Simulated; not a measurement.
# Barriers and T(E) in Si/GaP/CoSi2, part 3 of 6

Aim: where the metal's Fermi level sits in the semiconductor's gap in Si/GaP/CoSi2, and what the stack passes. The semiconductor is Si diamond(111), undoped, with its far face capped by hydrogen, and the metal is CoSi2 fluorite(111), with GaP zinc blende(111) between them (whole bilayers). After relaxation the nearest pair at the metal is Si–Ga at 2.48 Å, along the normal. The common net has a side of 3.896 Å, which strains the semiconductor by +0.7 %, the layer between by +0.0 % and the metal by +2.8 %, against typed lattice constants near PBE's. The first steps treat the bulk crystals alone.

PBE DFT, plane waves, PAW files (the session's first sound run).

So far: The structure; The strained electrode, 6 atoms, electrode Si diamond(111); Layer spacing of the electrode, 9 atoms, electrode CoSi2 fluorite(111).

**4. Relaxing the interfaces**

System of this step: Si/GaP/CoSi2. The cell holds 18 atoms: 9 Si, 3 P, 3 Ga, 2 Co and 1 H. Its edges and angles: a = 3.896 Å, b = 3.896 Å, c = 38.630 Å, α = 90.0°, β = 90.0°, γ = 120.0°. Vacuum lies along c.

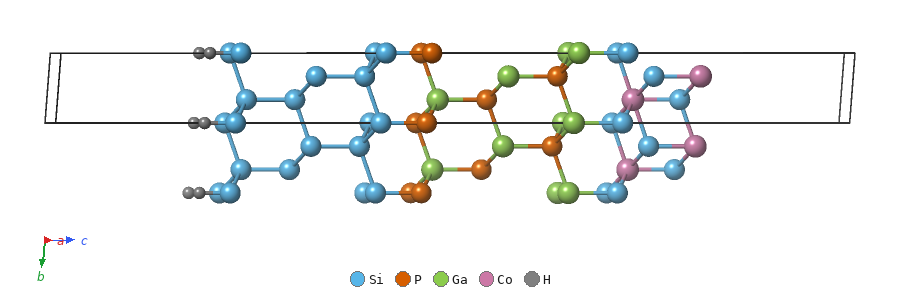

The cell of this step (silicon blue, phosphorus orange, gallium green, cobalt pink, hydrogen grey). 1×2×1 cells are drawn. Some periodic images of atoms are drawn too.

The bonds at the contact set its dipole, and with it the barrier heights, so the interface is relaxed first in a short slab. The dipole correction removes the field between the unlike outer faces.

The input, input.yaml:

```yaml
crystal:
  lattice:
    - [3.896, 0.0, 0.0]
    - [-1.948, 3.3740349731, 0.0]
    - [0.0, 0.0, 38.6300553625]
  atoms:
    - { symbol: Si, position: [0.0, 0.0, 0.2070926362] }
    - { symbol: Si, position: [0.33333333, 0.66666667, 0.2274267429] }
    - { symbol: Si, position: [0.33333333, 0.66666667, 0.2884290632] }
    - { symbol: Si, position: [0.66666667, 0.33333333, 0.3087631699] }
    - { symbol: Si, position: [0.66666667, 0.33333333, 0.3697654901] }
    - { symbol: Si, position: [0.0, 0.0, 0.3900995969] }
    - { symbol: P, position: [0.0, 0.0, 0.4478266692] }
    - { symbol: Ga, position: [0.33333333, 0.66666667, 0.4684148516] }
    - { symbol: P, position: [0.33333333, 0.66666667, 0.5301793986] }
    - { symbol: Ga, position: [0.66666667, 0.33333333, 0.550767581] }
    - { symbol: P, position: [0.66666667, 0.33333333, 0.612532128] }
    - { symbol: Ga, position: [0.0, 0.0, 0.6331203104] }
    - { symbol: Si, position: [0.0, 0.0, 0.6947303696] }
    - { symbol: Co, position: [0.33333333, 0.66666667, 0.7143657685] }
    - { symbol: Si, position: [0.66666667, 0.33333333, 0.7340011673] }
    - { symbol: Si, position: [0.33333333, 0.66666667, 0.773271965] }
    - { symbol: Co, position: [0.66666667, 0.33333333, 0.7929073638] }
    - { symbol: H, position: [0.0, 0.0, 0.1682627669] }
kpoints:
  mp_grid: { grid: [8, 8, 1] }
scf:
  occupations: { method: fermi_dirac, width: 0.1 }
  max_iter: 150
hamiltonian:
  xc: pbe
efield:
  axis: 3
  dipole_correction: true
relax:
  f_tol: 0.04
  max_steps: 60
output:
  forces: true
```

Launch:

```console
$ dft run input.yaml --threads 8 --pin off --max-ram 24576MiB --backend cpu --events-out ev --progress --plain --runs-dir out
```

Numbers of over 12 decimals in the logs are rounded to 6 here.

The log of the run:

```text
[...]
Crystal: 18 atoms, lattice volume = 507.801 Å³
Basis set: ecut = 420 eV, 10053 PW (Γ), exchange–correlation on 54×54×540 points (8 copies of the dense FFT grid, shifted against one another)
Bands: 81, of which v1, the nominal top of the filled ones, is band 63 counted from 1 (62 counted from 0)
Symmetry: 6 space group operations
[...]
k-points: 10 of 64 (time reversal used)
[...]
SCF iter   1: F=—  HF=-29608.251535 eV  |F-HF|=—  |Δ(HF+E_count)|=         —  Δρ=5.13e-3  dr2=1.28e0  ethr=1.77e-3  p=-0.023 e·Å  D=-8.16e-3 V/Å  ΔV_dip=0.32 eV  dr2_dipole=5.23e-1  V_vac-E_F(+/−)=3.88/3.56 eV  ⟨swp⟩=9.9  Hψ=4291  notcnv=0  defer=7
efield: sawtooth ramp at fractional position 0.9306 (placed from the atoms, in the widest stretch of the axis that holds none; the zero of the levels goes with the place), width 0.1000; the density the first Hamiltonian is built on has a dipole p = -0.023 e·Å; the dipole correction subtracts the counter field D = -8.16e-3 V/Å, which shifts the + side's vacuum level by +0.32 eV against the − side's; the planar-averaged density in the ramp window peaks in size at 6.3e-5 e/Å³
[...]
SCF iter   2: F=—  HF=-29608.404498 eV  |F-HF|=—  |Δ(HF+E_count)|=   1.53e-1  Δρ=7.82e-3  dr2=4.06e0  ethr=1.03e-3  p=0.082 e·Å  D=2.91e-2 V/Å  ΔV_dip=-1.12 eV  dr2_dipole=6.28e-1  V_vac-E_F(+/−)=3.98/5.10 eV  ⟨swp⟩=4.1  Hψ=1331  notcnv=0  defer=23  recentre
[...]
SCF iter   8: F=-29608.216460 eV  HF=-29608.216459 eV  |F-HF|=9.04e-7  |Δ(HF+E_count)|=   4.02e-5  Δρ=2.24e-5  dr2=7.70e-6  ethr=3.20e-8  p=-0.007 e·Å  D=-2.66e-3 V/Å  ΔV_dip=0.10 eV  dr2_dipole=2.80e-6  V_vac-E_F(+/−)=3.98/3.87 eV  ⟨swp⟩=4.3  Hψ=2458  notcnv=0
WARN: efield: at this solve's end the planar-averaged density reaches 1.44e-5 e/Å³ inside the ramp window [0.9047, 0.0565] (bound 1e-5 e/Å³); by the running means of the window's planes the mean density over a ramp is at most 1.35e-5 e/Å³, which is held to the bound (the quickstart, § The vacuum guard, A window that rings); the window's nearer edge stands 4.32 Å from this solve's nearest atom along the axis. Its work [...]
SCF 1 converged in 8 iterations: F = -29608.216460 eV  dr2 = 7.70e-6
[...]
relax step   1: F+E_penalty+E_count = -29608.21646017 eV  Δ(F+E_penalty+E_count) = +0.000e0 eV  max|allowed force component| = 1.560e0 eV/Å  Δτ_max = 0.0000 Å  (8 SCF iters, dr2 threshold 4.00e-5 eV, accepted)
[...]
SCF iter   1: F=—  HF=-29608.546439 eV  |F-HF|=—  |Δ(HF+E_count)|=         —  Δρ=1.36e-2  dr2=1.63e0  ethr=1.31e-3  p=-0.007 e·Å  D=-2.66e-3 V/Å  ΔV_dip=0.10 eV  dr2_dipole=4.28e-1  V_vac-E_F(+/−)=3.95/3.85 eV  ⟨swp⟩=1.9  Hψ=3056  notcnv=0  defer=14
efield: sawtooth ramp at fractional position 0.9306 (handed on by an earlier solve), width 0.1000; the density the first Hamiltonian is built on has a dipole p = -0.007 e·Å; the dipole correction subtracts the counter field D = -2.66e-3 V/Å, which shifts the + side's vacuum level by +0.10 eV against the − side's; the planar-averaged density in the ramp window peaks in size at 1.5e-5 e/Å³
[...]
SCF iter   2: F=—  HF=-29608.518326 eV  |F-HF|=—  |Δ(HF+E_count)|=   2.81e-2  Δρ=9.96e-3  dr2=5.25e-1  ethr=1.30e-3  p=-0.011 e·Å  D=-3.95e-3 V/Å  ΔV_dip=0.15 eV  dr2_dipole=1.19e-3  V_vac-E_F(+/−)=3.88/3.73 eV  ⟨swp⟩=3.2  Hψ=1291  notcnv=0  defer=14
[...]
SCF iter   8: F=-29608.478938 eV  HF=-29608.478954 eV  |F-HF|=1.68e-5  |Δ(HF+E_count)|=   5.09e-6  Δρ=7.92e-5  dr2=2.97e-5  ethr=2.84e-8  p=-0.005 e·Å  D=-1.68e-3 V/Å  ΔV_dip=0.06 eV  dr2_dipole=6.19e-7  V_vac-E_F(+/−)=4.03/3.97 eV  ⟨swp⟩=4.0  Hψ=2427  notcnv=0
SCF 2 converged in 8 iterations: F = -29608.478938 eV  dr2 = 2.97e-5
relax step   2: F+E_penalty+E_count = -29608.47893750 eV  Δ(F+E_penalty+E_count) = -2.625e-1 eV  max|allowed force component| = 7.042e-1 eV/Å  Δτ_max = 0.1275 Å  (8 SCF iters, dr2 threshold 1.00e-4 eV, accepted)
[...]
SCF iter   8: F=-29608.537577 eV  HF=-29608.537576 eV  |F-HF|=1.28e-6  |Δ(HF+E_count)|=   8.10e-6  Δρ=5.16e-5  dr2=1.47e-5  ethr=2.48e-8  p=-0.015 e·Å  D=-5.44e-3 V/Å  ΔV_dip=0.21 eV  dr2_dipole=2.67e-6  V_vac-E_F(+/−)=4.14/3.93 eV  ⟨swp⟩=5.0  Hψ=2689  notcnv=0
SCF 3 converged in 8 iterations: F = -29608.537577 eV  dr2 = 1.47e-5
relax step   3: F+E_penalty+E_count = -29608.53757715 eV  Δ(F+E_penalty+E_count) = -5.864e-2 eV  max|allowed force component| = 2.968e-1 eV/Å  Δτ_max = 0.1693 Å  (8 SCF iters, dr2 threshold 3.10e-5 eV, accepted)
[...]
relax step   4: F+E_penalty+E_count = -29608.54946463 eV  Δ(F+E_penalty+E_count) = -1.189e-2 eV  max|allowed force component| = 3.427e-2 eV/Å  Δτ_max = 0.0448 Å  (7 SCF iters, dr2 threshold 1.57e-5 eV, accepted)
[...]
SCF iter   4: F=-29608.549467 eV  HF=-29608.549467 eV  |F-HF|=6.33e-9  |Δ(HF+E_count)|=   6.81e-8  Δρ=1.18e-6  dr2=2.50e-8  ethr=8.00e-11  p=-0.013 e·Å  D=-4.58e-3 V/Å  ΔV_dip=0.18 eV  dr2_dipole=3.45e-10  V_vac-E_F(+/−)=4.14/3.96 eV  ⟨swp⟩=4.0  Hψ=3153  notcnv=0
SCF 5 converged in 4 iterations: F = -29608.549467 eV  dr2 = 2.50e-8
relax step   5: F+E_penalty+E_count = -29608.54946719 eV  Δ(F+E_penalty+E_count) = -2.566e-6 eV  max|allowed force component| = 3.435e-2 eV/Å  Δτ_max = 0.0000 Å  (4 SCF iters, accepted)
SCF converged after 4 iterations
Free energy (F): -29608.549467 eV
[...]
Internal energy: -29608.431573 eV  (E = F + TS)
E sigma→0 (E₀):  -29608.490520 eV
Entropy (-TS):   -0.117894 eV (-6.550 meV/atom)
Fermi energy:    3.662968 eV
Dipole field:    D = -0.004564 V/Å  (p = -0.012808 e·Å, saw-weighted, corrected)
Work function:   Φ+ = 4.1378 eV   Φ− = 3.9615 eV
Levels:          The Fermi level and band energies are counted from a zero that moves with the ramp; work functions are not
[...]
--- Forces (eV/Å), atoms counted from 1 ---
  atom   1  Si    -0.00000000     0.00000000    -0.03434824
  atom   2  Si     0.00000000    -0.00000000     0.01753026
  atom   3  Si     0.00000000     0.00000000     0.00893169
  atom   4  Si     0.00000000    -0.00000000     0.00647966
  atom   5  Si    -0.00000000     0.00000000    -0.00108476
  atom   6  Si     0.00000000    -0.00000000     0.00185113
  atom   7  P     -0.00000000     0.00000000     0.00318422
  atom   8  Ga     0.00000000    -0.00000000    -0.00411193
  atom   9  P     -0.00000000     0.00000000     0.00373929
  atom  10  Ga     0.00000000    -0.00000000    -0.00449366
  atom  11  P     -0.00000000     0.00000000     0.00560774
  atom  12  Ga     0.00000000    -0.00000000     0.00312172
  atom  13  Si     0.00000000     0.00000000    -0.00925366
  atom  14  Co     0.00000000    -0.00000000    -0.02671277
  atom  15  Si     0.00000000    -0.00000000     0.00441607
  atom  16  Si    -0.00000000     0.00000000     0.03051844
  atom  17  Co    -0.00000000     0.00000000    -0.00289189
  atom  18  H      0.00000000    -0.00000000    -0.00252894
  max |Σ_I F_I| component: 4.56e-5 eV/Å
--- Relaxed structure (5 steps of the walk, 5 accepted, 0 SCFs on fresh bases) ---
  F+E_penalty+E_count = -29608.54946719 eV   max|allowed force component| = 3.435e-2 eV/Å
  atoms:
    - { symbol: Si, position: [-7.046664006827752e-19, 0, 0.209013] }
    - { symbol: Si, position: [0.333333, 0.666667, 0.228168] }
    - { symbol: Si, position: [0.333333, 0.666667, 0.289346] }
    - { symbol: Si, position: [0.666667, 0.333333, 0.308965] }
    - { symbol: Si, position: [0.666667, 0.333333, 0.370187] }
    - { symbol: Si, position: [2.7070040901562527e-19, 0, 0.389362] }
    - { symbol: P, position: [-2.5064217001273445e-19, 0, 0.448510] }
    - { symbol: Ga, position: [0.333333, 0.666667, 0.469534] }
    - { symbol: P, position: [0.333333, 0.666667, 0.530558] }
    - { symbol: Ga, position: [0.666667, 0.333333, 0.551702] }
    - { symbol: P, position: [0.666667, 0.333333, 0.612744] }
    - { symbol: Ga, position: [-3.0458905756794917e-19, 0, 0.633950] }
    - { symbol: Si, position: [-1.2110273035446756e-18, 0, 0.698031] }
    - { symbol: Co, position: [0.333333, 0.666667, 0.713131] }
    - { symbol: Si, position: [0.666667, 0.333333, 0.729583] }
    - { symbol: Si, position: [0.333333, 0.666667, 0.772737] }
    - { symbol: Co, position: [0.666667, 0.333333, 0.786383] }
    - { symbol: H, position: [-6.564709004566581e-19, 0, 0.170052] }
```

The job ended after 23 s (8 threads of Arm Neoverse V2, shared host; peak memory 1.9 GiB; 2.9 min of CPU time).

Step by step:

```csv
step,energy less that of the first step (eV),largest force component (eV/Å)
1,0.0000,1.5603
2,-0.2625,0.7042
3,-0.3211,0.2968
4,-0.3330,0.0343
5,-0.3330,0.0343
```

The run keeps the 6 symmetry operations that it works with, so distortions that break them were not tested.

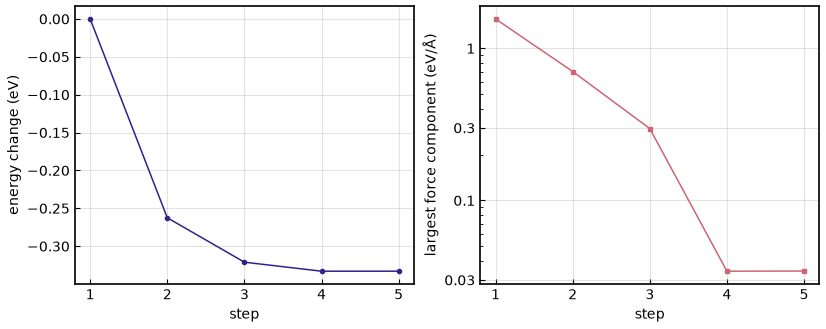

Energy and largest force along the relaxation.

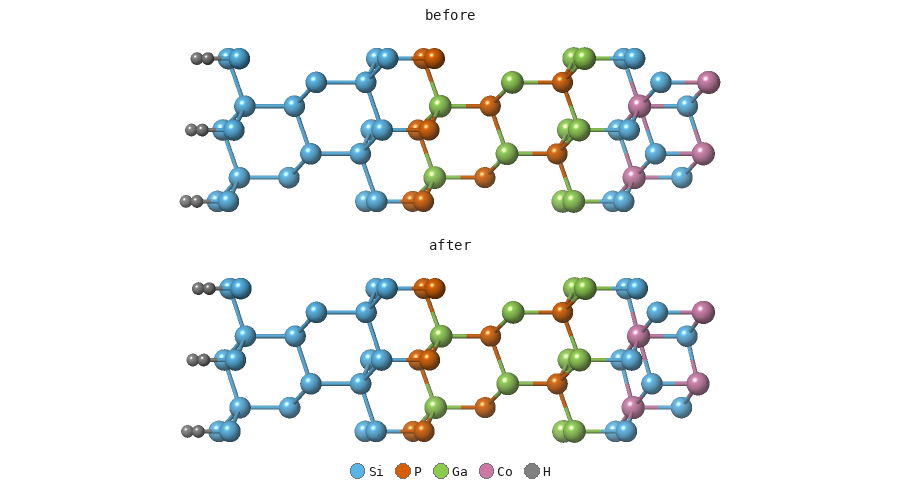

Before and after, at one scale.

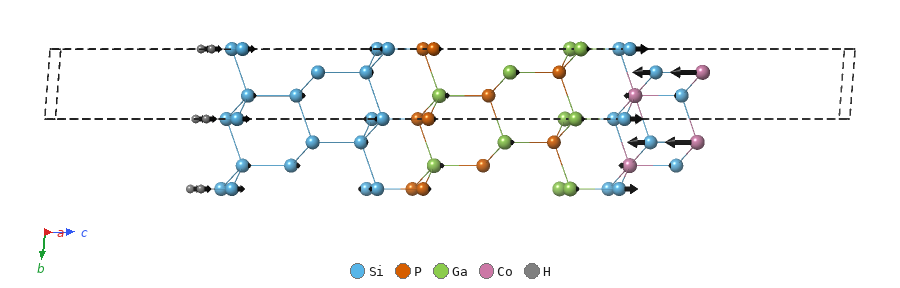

Displacements in the relaxation, exaggerated; the longest in the cell stands for 0.25 Å. 1×2×1 cells are drawn. Some periodic images of atoms are drawn too.

The atoms that moved most (Å):

```csv
atom,dx,dy,dz,length
Co17,0.000,0.000,-0.252,0.252
Si15,0.000,0.000,-0.171,0.171
Si13,0.000,0.000,0.127,0.127
Si1,0.000,0.000,0.074,0.074
H18,0.000,0.000,0.069,0.069
Co14,0.000,0.000,-0.048,0.048
Ga8,0.000,0.000,0.043,0.043
Ga10,0.000,0.000,0.036,0.036
```

This step gave:

```yaml
free_energy: -29608.5495 eV
fermi_energy: 3.663 eV
```

The largest force component on a free atom ends at 0.034 eV/Å. At one or more of this run's solves the program warned of density in the dipole ramp over its bound, where dipole, forces and levels can be off.

[end of part 3 of 6]

[Logs are printed without paths, hosts, clocks, repeated set-up lines and the standing remarks that a program may print on its own settings, such as how far it seeks lower states.]

[Hosts, paths, dates, database ids (printed as entryN), source tags and the programs' standing remarks are cut or masked in the printed files.]
